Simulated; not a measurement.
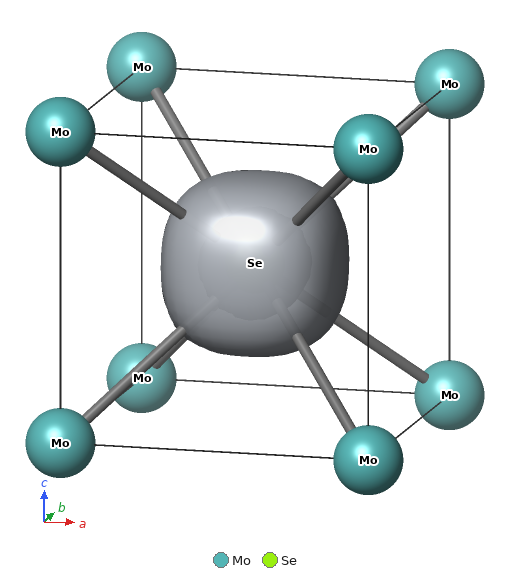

MoSe. Isosurface of the electron localisation function at 0.7 (grey), seen slightly off an axis. Core shells and regions of very low density are left out. Sticks mark near contacts.

Space group Pm-3m; a cell that goes back to a database of computed crystals (as listed there, or changed since), not necessarily the ambient phase; a generated structure, not necessarily the stable one; computed pressure about −26 GPa in this cell.

The calculation used Kohn-Sham DFT of a periodic cell, PBE, built-in PAW.

In a PAW calculation such maps are meaningful between the atoms, not at the nuclei.

Question: Where are the electrons localised?

Answer: At this value the surface marks out one region wrapped around Se (its valence shell), counted in one cell of 2 atoms. Regions shared between cells count once. Along the contacts the grid gives the following. Mo–Se (3.03 Å): the ELF is about 0.30 at the midpoint and 0.15 at its lowest between the atoms.

Timing: a run of the PBE single point behind this (2 atoms in its input) needed 1.3 s (wall time) on one thread of Intel Xeon at 2.3 GHz, with a peak memory of 0.35 GiB. The host was shared, and the program was a development build.
